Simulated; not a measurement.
Ge2Sn

Input file:

```
crystal:
  periodic: [false, false, false]
  atoms:
    - {symbol: Ge, position_ang: [-0.332310, 1.638722, 0.033926]}
    - {symbol: Ge, position_ang: [1.163587, -0.090558, -0.018067]}
    - {symbol: Sn, position_ang: [-0.831277, -1.548164, -0.015860]}
basis:
  gaussian: {orbitals: def2-TZVP, initial_orbitals: start.molden}
hamiltonian: {xc: pbe0, dispersion: d4}
scf: {omitted_lower_state_checks: [starts]}
output: {forces: true, orbitals: {seedname: orbitals}}
```

Run with:

```sh
dft run in.yaml --threads 4 --pin off --events-out ev --progress --plain --max-ram 3916MiB
```

Geometry: r2SCAN-D4/def2-TZVP; core potentials replace the inner electrons of Sn.

Theory: RKS PBE0-D4/def2-TZVP.

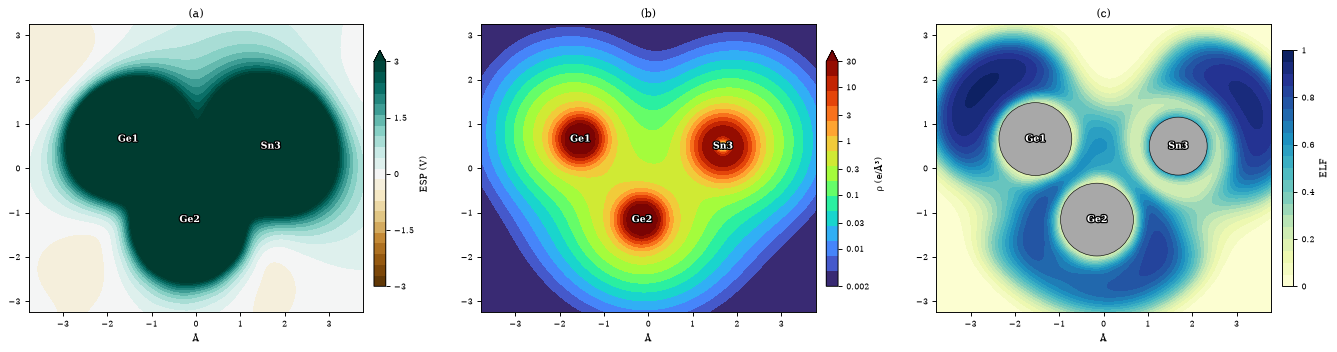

Figure 1. (a) molecular electrostatic potential; (b) electron density; (c) electron localisation function on the molecular plane. Grey discs cover the atomic cores in the ELF map.

Describe what can be read from this map.

Answer. The section cuts through Ge and Sn sites. Ge–Ge (2.29 Å): ρ at the midpoint is about 0.59 e/Å³; the ELF peaks at about 0.65 between the atoms. Sn–Ge (2.47 Å): ρ is about 0.48 e/Å³ halfway; the ELF is about 0.50 at the midpoint. In this plane, outside the dense part of the molecule, the potential is most negative (−0.4 V) near Ge1.

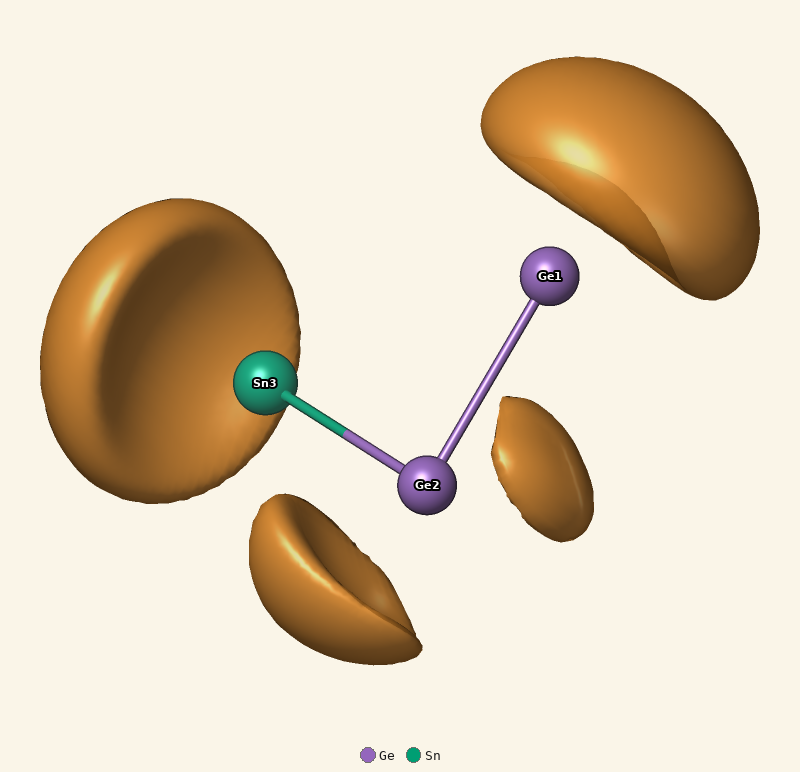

Figure 2. Isosurface of the electron localisation function at 0.75 (orange), seen at a tilt. Core shells and regions of very low density are left out.

Describe the localisation domains.

Answer. The surface consists of three lobes on Ge, pointing away from the bonds (lone pairs) and one lobe on Sn, pointing away from the bonds (lone pairs).

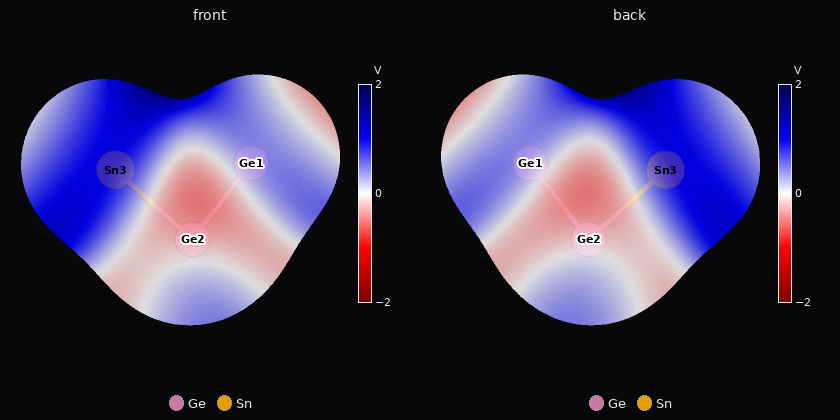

Figure 3. The electrostatic potential painted on the density surface at 0.002 e/bohr³, seen from the front and from behind; the colour scale runs from red (negative) to blue (positive).

Where is the surface potential most negative and most positive?

Answer. The most negative region (about −0.5 V) lies over Ge1 and Ge2, the most positive (about +1.6 V) over Sn3.

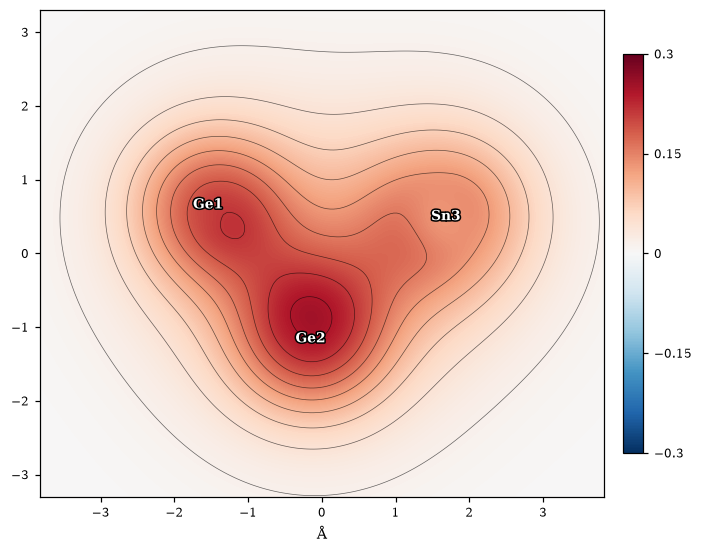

Figure 4. The HOMO−1 on a plane 0.8 Å above the molecular plane (values in Å⁻³ᐟ²; the overall sign is arbitrary).

Describe this orbital and give its energy.

Answer. Its weight (Hirshfeld) is mainly on Ge2 (about 40 %), Ge1 (about 30 %) and Sn3 (about 30 %); it changes sign across the molecular plane (π type); π-bonding across Ge1–Ge2 and Ge2–Sn3. Its energy is −6.03 eV.

Cost: the PBE0-D4/def2-TZVP single point behind this (3 atoms in its input) took 3 s of wall time on 4 threads of Arm Neoverse V1. The host was shared, and the program was a development build.
